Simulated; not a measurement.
Geometry relaxation, with input and output: Li16Si (part 3 of 3)

Li16Si (slab, 17 atoms in the cell); DFT PBE, scalar-relativistic, plane waves, PAW, no spin polarisation; cutoff 420 eV, 3×3×1 k-mesh, Gaussian smearing of 0.05 eV. The input holds or restrains some coordinates. It belongs to a series of runs on one base structure; here: end point A relaxed.

Geometry of the input (Å; fractional positions):
```
6.9800  0.0000  0.0000
3.4900  4.9356  0.0000
0.0000  0.0000  19.4034
Li -0.2500  0.5000  0.0515
Li 0.2500  0.5000  0.0515
Li -0.2500  1.0000  0.0515
Li 0.2500  1.0000  0.0515
Li 0.0000  0.0000  0.1787
Li 0.5000  0.0000  0.1787
Li 0.0000  0.5000  0.1787
Li 0.5000  0.5000  0.1787
Li -0.2500  0.5000  0.3059
Li 0.2500  0.5000  0.3059
Li -0.2500  1.0000  0.3059
Li 0.2500  1.0000  0.3059
Li 0.0000  0.0000  0.4331
Li 0.5000  0.0000  0.4331
Li 0.0000  0.5000  0.4331
Li 0.5000  0.5000  0.4331
Si 0.4975  0.7665  0.5362
```

## Output, continued
```
  k-point 2: bands = ["-48.4345", "-47.5975", "-47.5539", "-47.5286", "-47.4825", "-47.4772", "-47.4750", "-47.4657", "-47.0303", "-47.0224", "-47.0088", "-46.9697", "-46.9408", "-46.8969", "-46.8840", "-46.8730", "-7.5310", "-3.3997", "-2.9872", "-2.5553", "-2.0777", "-2.0325", "-1.6052", "-1.1390", "-0.7987", "-0.6026", "-0.3756", "-0.1112", "-0.0405", "0.0900", "0.4217", "0.5777", "0.9589", "1.1836", "1.5495", "1.9486", "2.1850", "2.2289", "2.5464", "2.7935", "2.9045", "3.0023", "3.2345"]
  k-point 4: bands = ["-48.4345", "-47.5974", "-47.5539", "-47.5287", "-47.4806", "-47.4778", "-47.4757", "-47.4663", "-47.0292", "-47.0235", "-47.0086", "-46.9699", "-46.9407", "-46.8967", "-46.8842", "-46.8731", "-7.4992", "-3.0294", "-2.9226", "-2.6814", "-2.3779", "-2.1810", "-2.0140", "-1.2273", "-0.9931", "-0.6929", "-0.4199", "0.0993", "0.2483", "0.4615", "0.5704", "0.5971", "1.0799", "1.2383", "1.3993", "1.4743", "1.6942", "2.0400", "2.6164", "2.8531", "2.9924", "3.1087", "3.2394"]
--- Relaxed structure (33 steps of the walk, 33 accepted, 0 SCFs on fresh bases) ---
  F+E_penalty+E_count = -3909.10217793 eV   max|allowed force component| = 1.218e-2 eV/Å
  atoms:
    - { symbol: Li, position: [-0.24999999999999994, 0.4999999999999999, 0.0515373] }
    - { symbol: Li, position: [0.25000000000000006, 0.4999999999999999, 0.0515373] }
    - { symbol: Li, position: [-0.2499999999999999, 0.9999999999999998, 0.0515373] }
    - { symbol: Li, position: [0.2500000000000001, 0.9999999999999998, 0.0515373] }
    - { symbol: Li, position: [0.0013930498710390295, -0.05077432604790684, 0.17475472645619614] }
    - { symbol: Li, position: [0.576979894273962, -0.09587579662368634, 0.16943804320542183] }
    - { symbol: Li, position: [0.08293312562981398, 0.3747446333113573, 0.17220553003900954] }
    - { symbol: Li, position: [0.49896017121757064, 0.47071613299531134, 0.16826809515557525] }
    - { symbol: Li, position: [-0.22957304288779698, 0.4816949766607384, 0.2847708999948797] }
    - { symbol: Li, position: [0.18435197459453717, 0.5645238975610808, 0.2997070601110869] }
    - { symbol: Li, position: [-0.33457236307142646, 1.1037809209080252, 0.29734746574383203] }
    - { symbol: Li, position: [0.2949836976617207, 0.9551433750581899, 0.29654762249980215] }
    - { symbol: Li, position: [-0.02504405176276295, 0.03540273935767199, 0.41067258010087493] }
    - { symbol: Li, position: [0.3832510265588203, 0.1826456173763816, 0.4211853055574223] }
    - { symbol: Li, position: [-0.18205956026748032, 0.622265566053297, 0.4128397350799227] }
    - { symbol: Li, position: [0.46241812985864594, 0.599533123960371, 0.5136865615364093] }
    - { symbol: Si, position: [0.49014791855256495, 0.5366321497672638, 0.3887302279450135] }
```

## Trajectory as extended XYZ (Å, eV, eV/Å), 6 of the 33 frames kept, from step=1 to step=33
```
17
Lattice="6.9800 0.0000 0.0000 3.4900 4.9356 0.0000 0.0000 0.0000 19.4034" Properties=species:S:1:pos:R:3:forces:R:3 step=1 energy=-3906.42396
Li    0.0000    2.4678    1.0000   -0.0073  -0.0012   0.0759
Li    3.4900    2.4678    1.0000    0.0215  -0.0096   0.1142
Li    1.7450    4.9356    1.0000   -0.0214   0.0072   0.1183
Li    5.2350    4.9356    1.0000    0.0062   0.0036   0.0788
Li    0.0000    0.0000    3.4678   -0.0085  -0.0371  -0.0355
Li    3.4900    0.0000    3.4678   -0.0069   0.0150  -0.0559
Li    1.7450    2.4678    3.4678    0.0072   0.0322  -0.0383
Li    5.2350    2.4678    3.4678    0.0107  -0.0097  -0.0527
Li    0.0000    2.4678    5.9356    0.0029   0.0198   0.0451
Li    3.4900    2.4678    5.9356    0.0110  -0.0016  -0.0245
Li    1.7450    4.9356    5.9356   -0.0078   0.0012  -0.0215
Li    5.2350    4.9356    5.9356   -0.0037  -0.0194   0.0548
Li    0.0000    0.0000    8.4034    0.2153   0.0201   0.3321
Li    3.4900    0.0000    8.4034    0.0649   0.0676  -0.2623
Li    1.7450    2.4678    8.4034   -0.2084  -0.0214   0.3493
Li    5.2350    2.4678    8.4034   -0.0029   0.0262  -0.0205
Si    6.1473    3.7831   10.4034   -0.0727  -0.0928  -0.6574
17
Lattice="6.9800 0.0000 0.0000 3.4900 4.9356 0.0000 0.0000 0.0000 19.4034" Properties=species:S:1:pos:R:3:forces:R:3 step=7 energy=-3907.43384
Li    0.0000    2.4678    1.0000   -0.0187   0.0232   0.0544
Li    3.4900    2.4678    1.0000    0.0334  -0.0217   0.0963
Li    1.7450    4.9356    1.0000   -0.0394   0.0281   0.0965
Li    5.2350    4.9356    1.0000    0.0305  -0.0297   0.0383
Li    0.0570   -0.0159    3.3487    0.0116   0.0024  -0.0231
Li    3.4310    0.0037    3.4880   -0.0137   0.0043   0.0193
Li    1.7023    2.4991    3.4024   -0.0048   0.0052  -0.0069
Li    5.2767    2.4615    3.4636   -0.0016  -0.0120  -0.0027
Li    0.0607    2.5949    6.1086   -0.0054   0.0282   0.0319
Li    3.3941    2.4407    5.7845   -0.0052   0.0141  -0.0452
Li    1.9224    4.9679    5.7018    0.0420   0.0171  -0.0471
Li    5.0698    4.8188    6.0356   -0.0258  -0.0253   0.0203
Li    0.2830   -0.1559    8.7221   -0.0168  -0.0069  -0.0323
Li    3.6187    0.2994    7.6405   -0.0572  -0.0856  -0.0856
Li    1.4334    2.5723    8.8339    0.0160  -0.0315  -0.0217
Li    5.1611    2.1090    8.0322    0.0417   0.0108   0.1076
Si    6.1390    3.8663    9.2447    0.0136   0.0793  -0.1999
17
Lattice="6.9800 0.0000 0.0000 3.4900 4.9356 0.0000 0.0000 0.0000 19.4034" Properties=species:S:1:pos:R:3:forces:R:3 step=14 energy=-3908.33041
Li    0.0000    2.4678    1.0000   -0.0231   0.0130   0.0650
Li    3.4900    2.4678    1.0000   -0.0059  -0.0121   0.0627
Li    1.7450    4.9356    1.0000   -0.0304   0.0326   0.0983
Li    5.2350    4.9356    1.0000    0.1107  -0.0348  -0.1348
Li    0.1500    0.0009    3.0975    0.0226   0.0064  -0.0511
Li    3.3621    0.0268    3.5213    0.0004  -0.0015  -0.0315
Li    1.6606    2.5000    3.4813    0.0028  -0.0155   0.0232
Li    5.1882    2.4296    3.3775   -0.0142   0.0122  -0.0142
Li   -0.3123    2.6019    6.1970   -0.0175  -0.0094  -0.0306
Li    3.6014    2.6364    5.8501    0.0767   0.0373   0.0847
Li    2.2638    5.0318    5.1890    0.0239  -0.0137  -0.0661
Li    5.1505    5.1009    5.9677    0.0361   0.0763  -0.0112
Li    0.0299   -0.3332    8.2877   -0.0334   0.0013  -0.0598
Li    4.1691    0.2456    7.0563    0.0167  -0.1199   0.1063
Li    1.2864    2.3455    8.5240   -0.0555  -0.0419  -0.0308
Li    4.8309    1.8625    9.0733   -0.0426   0.0668   0.0672
Si    5.9809    4.0092    8.3398   -0.0669   0.0029  -0.0773
17
Lattice="6.9800 0.0000 0.0000 3.4900 4.9356 0.0000 0.0000 0.0000 19.4034" Properties=species:S:1:pos:R:3:forces:R:3 step=20 energy=-3908.75441
Li    0.0000    2.4678    1.0000   -0.0119   0.0062   0.0675
Li    3.4900    2.4678    1.0000   -0.0077   0.0002  -0.0367
Li    1.7450    4.9356    1.0000    0.0133   0.0112  -0.0001
Li    5.2350    4.9356    1.0000    0.0401  -0.0052  -0.1037
Li    0.1460    0.1663    3.1876   -0.0205  -0.0128   0.0271
Li    3.5069   -0.2043    3.2611    0.0162  -0.0021   0.0068
Li    1.9947    2.4339    3.4610   -0.0016   0.0048  -0.0031
Li    5.1187    2.4137    3.3035    0.0139   0.0030  -0.0083
Li   -0.0148    2.6686    5.6298    0.0062  -0.0032   0.0174
Li    3.6836    2.6556    6.0312   -0.0905  -0.0231  -0.0740
Li    1.9572    5.0695    5.4157   -0.0398   0.0992   0.0624
Li    5.2467    5.0454    5.7002    0.0207  -0.0633  -0.0114
Li   -0.0425   -0.1424    8.0492    0.0035   0.0253   0.0104
Li    3.7371    0.2713    7.6567   -0.0797   0.0248   0.0537
Li    1.1392    2.4837    8.1439    0.0167   0.0315  -0.0091
Li    4.3336    2.1434    9.6425    0.0787   0.0975   0.0107
Si    5.5693    3.1973    7.7575    0.0422  -0.1955  -0.0063
17
Lattice="6.9800 0.0000 0.0000 3.4900 4.9356 0.0000 0.0000 0.0000 19.4034" Properties=species:S:1:pos:R:3:forces:R:3 step=27 energy=-3909.09077
Li    0.0000    2.4678    1.0000   -0.0203  -0.0107   0.0673
Li    3.4900    2.4678    1.0000    0.0111   0.0113  -0.0119
Li    1.7450    4.9356    1.0000    0.0080   0.0236  -0.0886
Li    5.2350    4.9356    1.0000    0.0035  -0.0298   0.0387
Li   -0.1807   -0.2623    3.3565   -0.0086   0.0018  -0.0071
Li    3.6801   -0.3535    3.3038    0.0065   0.0025  -0.0029
Li    1.8170    1.9128    3.3251   -0.0055  -0.0077   0.0040
Li    5.1759    2.3735    3.2770    0.0001   0.0033  -0.0031
Li    0.1328    2.6178    5.5731   -0.0092  -0.0017   0.0017
Li    3.2613    2.7153    5.8181    0.0018   0.0085   0.0083
Li    1.6789    5.5334    5.7638    0.0056  -0.0100  -0.0061
Li    5.2525    4.7804    5.6774    0.0121  -0.0081  -0.0028
Li   -0.0609   -0.0283    8.0112    0.0032   0.0122  -0.0087
Li    3.3148    0.5705    8.0092   -0.0011  -0.0080   0.0140
Li    0.9438    2.7810    8.1664   -0.0005   0.0004  -0.0032
Li    5.0981    2.6112    9.9668    0.0123   0.0115   0.0180
Si    5.3079    2.7380    7.5445   -0.0188   0.0009  -0.0175
17
Lattice="6.9800 0.0000 0.0000 3.4900 4.9356 0.0000 0.0000 0.0000 19.4034" Properties=species:S:1:pos:R:3:forces:R:3 step=33 energy=-3909.10218
Li    0.0000    2.4678    1.0000   -0.0181  -0.0254   0.0729
Li    3.4900    2.4678    1.0000   -0.0013   0.0146  -0.0345
Li    1.7450    4.9356    1.0000    0.0109   0.0313  -0.0778
Li    5.2350    4.9356    1.0000    0.0099  -0.0361   0.0397
Li   -0.1675   -0.2506    3.3908   -0.0013  -0.0020  -0.0064
Li    3.6927   -0.4732    3.2877    0.0060  -0.0012   0.0012
Li    1.8867    1.8496    3.3414   -0.0067  -0.0029   0.0043
Li    5.1255    2.3233    3.2650    0.0046  -0.0013   0.0038
Li    0.0787    2.3775    5.5255    0.0038   0.0073   0.0033
Li    3.2570    2.7863    5.8153   -0.0031   0.0033   0.0062
Li    1.5169    5.4478    5.7696    0.0037   0.0015  -0.0049
Li    5.3924    4.7142    5.7540    0.0025  -0.0038  -0.0018
Li   -0.0513    0.1747    7.9684   -0.0001  -0.0017  -0.0058
Li    3.3125    0.9015    8.1724   -0.0083  -0.0020   0.0015
Li    0.9009    3.0713    8.0105   -0.0094   0.0060   0.0004
Li    5.3200    2.9591    9.9673   -0.0017   0.0001  -0.0122
Si    5.2941    2.6486    7.5427    0.0085   0.0121   0.0102
```

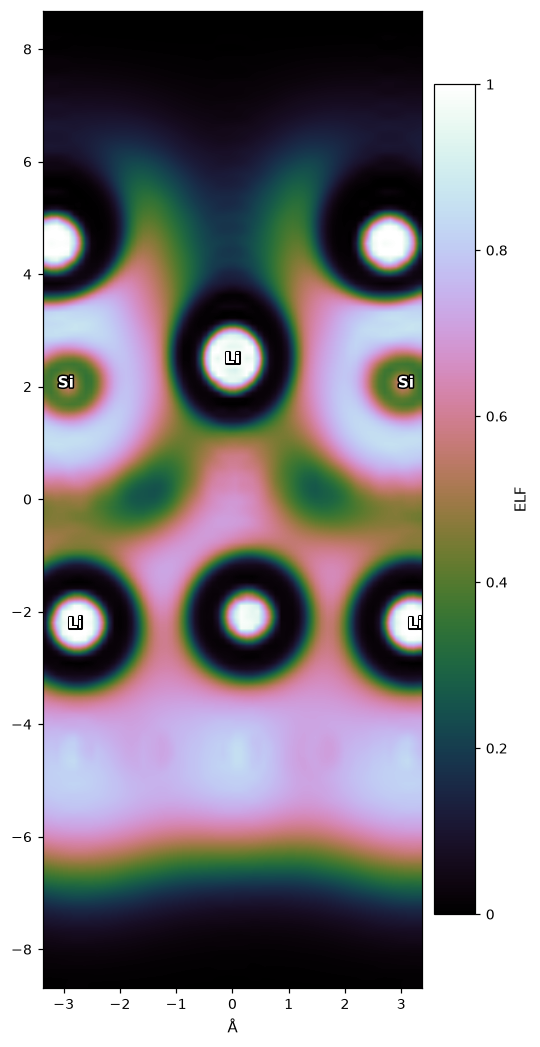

Figure 1. ELF on the (110) plane of the calculation cell, a cut from vacuum to vacuum. The section cuts through Li and Si sites. The strong features right at Li lie inside the PAW spheres (semicore, d or f shells) and say nothing about bonding. The plotted fields are those of the smooth pseudo-waves, so they aren't physical inside the PAW spheres.

## Summary

| quantity | value |
| --- | --- |
| outcome | converged under the restraints of the input |
| electrons treated | 52 |
| free energy | −3909.1022 eV |
| Fermi energy | −0.513 eV |
| final volume | 668.46 Å³ |
| largest force (length of the vector) at the end, held atoms and coordinates included | 0.085 eV/Å |
| hardware | 1 thread of Intel Xeon (Granite Rapids), 16 GiB of memory available, shared host |
| wall time | 3.1 min |
| peak memory | 0.86 GiB |

## Notes

Warnings of the run: the exchange-correlation potential is rough where the density is thin.
